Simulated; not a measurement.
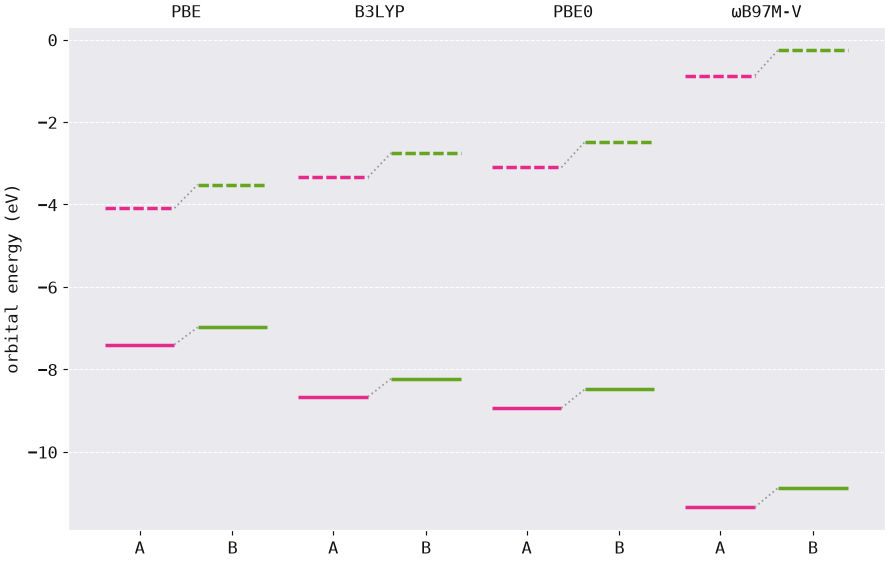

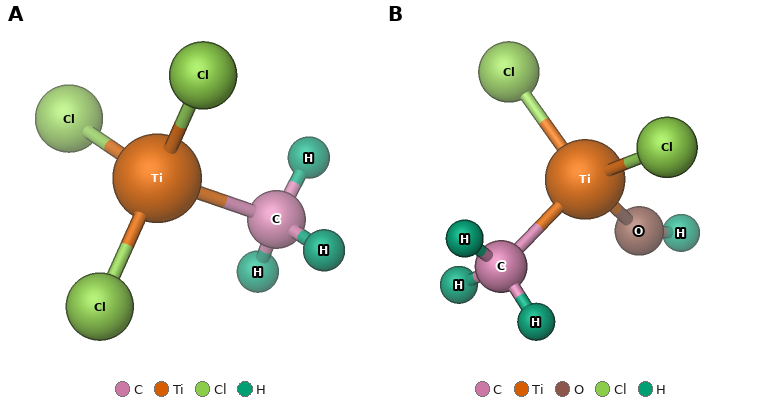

One change: A, CH₃Cl₃Ti (SMILES [CH3][Ti]([Cl])([Cl])[Cl]), becomes B, CH₄Cl₂OTi (SMILES [CH3][Ti]([OH])([Cl])[Cl]). Cl on Ti is replaced by OH. HOMO (solid) and LUMO (dashed) computed in def2-TZVPP at PBE0-D4/def2-TZVP geometries, both minima by their frequencies, gas phase.

Q: What does the change do to HOMO and LUMO?

A: PBE: the HOMO rises by 0.42 eV, the LUMO rises by 0.57 eV, and the separation goes from 3.31 to 3.46 eV. B3LYP: the HOMO rises by 0.44 eV, the LUMO rises by 0.59 eV, and the separation goes from 5.32 to 5.47 eV. PBE0: the HOMO rises by 0.45 eV, the LUMO rises by 0.61 eV, and the separation goes from 5.84 to 6.00 eV. ωB97M-V: the HOMO rises by 0.47 eV, the LUMO rises by 0.62 eV, and the separation goes from 10.47 to 10.62 eV.

Q: Do the functionals agree on the effect?

A: They agree on the direction for both levels; the HOMO shift lies between 0.42 and 0.47 eV and the LUMO shift between 0.57 and 0.62 eV, while the separations themselves differ by up to 7.2 eV between functionals.
